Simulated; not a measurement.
```xyz
10
charge -1, multiplicity 1
F    -1.0920    0.1361    1.5412
C    -0.8190   -0.0827   -0.3539
Si    0.6288    0.1274    0.7941
O    -0.3271   -0.2756   -2.1213
H    -1.3712   -1.0186   -0.2844
H    -1.4579    0.7859   -0.5054
H     1.0346   -1.0090    1.6983
H     0.9150    1.4806    1.3947
H     1.8615    0.0707   -0.1579
H     0.6274   -0.2149   -2.0056
```

Geometry: start.

What structure does this define?

Formula CH6FOSi(-). Judged by distances it falls into 2 fragments: CH5FSi, HO. Coordination, clear cases only: 1 Si trigonal bipyramidal.

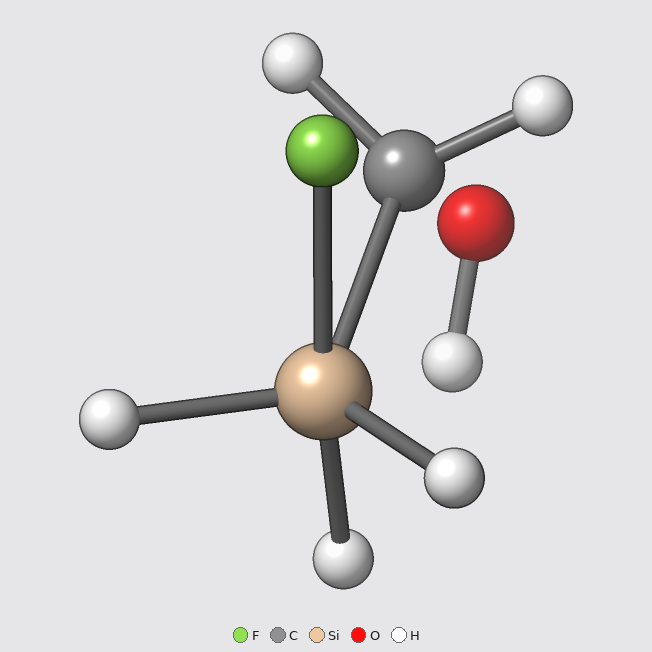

Figure made from data computed with an electronic-structure code.

Timing: the PBE0-D4/def2-SVPD run behind this (10 atoms in its input) took 73 s of wall time on 4 threads of Arm Neoverse V1. The host was shared with other jobs. The program was a development build.
